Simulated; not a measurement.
# Ligand exchange: C2H3AlCl2 + KH → C2H4AlCl + KCl

Species: C2H3AlCl2 `C=[CH][Al]([Cl])[Cl]`, singlet; KH, singlet; C2H4AlCl `C=[CH][AlH][Cl]`, singlet; KCl, singlet. The partners trade Cl for H: Al–Cl and K–H bonds give way to Al–H and K–Cl.

Shapes, held fixed at every level: PBE0-D4/def2-TZVP. Flexible molecules stand in one conformer, not always the lowest. Programs: an electronic-structure code. The zero-point and thermal change to 298 K, harmonic and unscaled (PBE0-D4/def2-TZVP), is +7.0 kJ/mol.

```
                level                    kind  ΔH(298 K) (kJ/mol)  less CCSD(T)/def2-TZVPP core time (sum over the molecules)
     SPW92/def2-TZVPP                     LDA               -80.2                    +14.9                               11 s
 r2SCAN-D4/def2-TZVPP                meta-GGA               -96.3                     -1.2                               39 s
r2SCAN0-D4/def2-TZVPP           global hybrid               -99.9                     -4.8                               40 s
   wB97M-V/def2-TZVPP  range-separated hybrid               -92.0                     +3.1                               83 s
    B2PLYP/def2-TZVPP           double hybrid               -99.9                     -4.8                               37 s
         MP2/def2-SVP     perturbation theory               -88.6                     +6.5                                  –
      CCSD/def2-TZVPP   coupled cluster or CI               -98.7                     -3.6                                  –
   CCSD(T)/def2-TZVPP   coupled cluster or CI               -95.1                      0.0                            7.8 min
```

The highest level, CCSD(T)/def2-TZVPP, gives ΔH(298 K) = -95.1 kJ/mol; the levels span -99.9 to -80.2. The column of differences is taken from that level and isn't an error. No measured value is set beside it here. Correlated rows may include outer-core shells of K, which these sets cover unevenly. Core time is wall time times threads, on shared x86 and Arm servers, and rough.

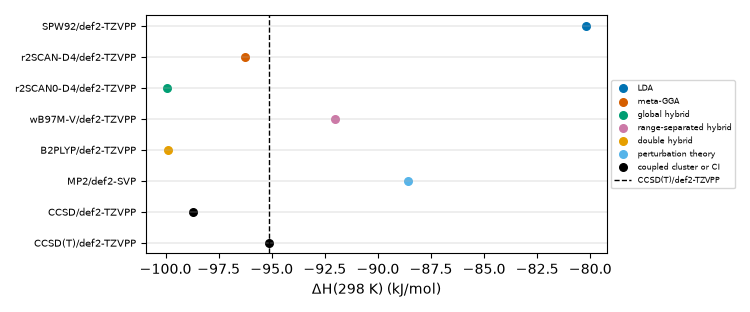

The values of the table, level by level.

Time and hardware: 25 timed runs behind this (inputs of 2 to 8 atoms) took 0.4 s to 4.3 min of wall time each (median 2.1 s), on 2 threads of AMD EPYC 7R13 (where recorded). Among them: CCSD(T)/def2-SVP single point (3 runs), 0.4 to 2.5 s each; CCSD(T)/def2-TZVPP single point (3 runs), 1.1 to 41 s each; r2SCAN0-D4/def2-TZVPP single point (3 runs), 1.4 to 5.5 s each; r2SCAN-D4/def2-TZVPP single point (3 runs), 1.6 to 5.5 s each; wB97M-V/def2-TZVPP single point (3 runs), 2.6 to 12 s each; PBE0-D4/def2-TZVP vibrational analysis (4 runs), 10 s to 4.3 min each. This isn't a like-for-like benchmark. Some hosts were shared, so the times are rough. The program was a development build.
